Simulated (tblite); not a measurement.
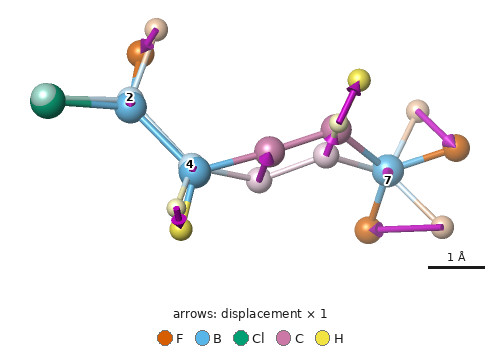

A relaxation of C$_{2}$H$_{2}$B$_{3}$ClF$_{3}$ (multiplicity 2). The starting structure is drawn faded, the final one solid; purple arrows show the displacements, at their true length. The two geometries are superimposed by the best rigid fit.

Style: ball-and-stick. Shown at a tilt.

Theory: GFN2-xTB geometry optimisation, gas phase (tblite). 

Q: Atoms of which element are displaced furthest, and by how much?

A: Fluorine: up to 1.62 Å, against 0.91 Å for hydrogen.

Q: What did the optimiser do to the structure, and how much energy did it gain?

A: Over 98 geometry steps the energy falls by 258.0 kJ/mol. The atom that moves furthest after the best rigid fit is an F atom (1.62 Å). By element the largest moves are F 1.62 Å, H 0.91 Å, C 0.87 Å, B 0.20 Å, Cl 0.09 Å. Among the contacts that change: B–F 1.457 → 1.317 Å, B–F 1.465 → 1.331 Å, B–Cl 1.842 → 1.724 Å, B–C 1.551 → 1.440 Å. Bond angles that change, for instance: B–C–C 124.1° → 176.9°, C–B–F 114.7° → 123.4°, Cl–B–B 117.9° → 124.7°.

Time and hardware: the GFN2-xTB geometry optimisation behind this (11 atoms in its input) took 1 s (wall time) on one thread of Intel Xeon at 2.7 GHz, with a peak memory of 0.18 GiB. The host was shared with other jobs.
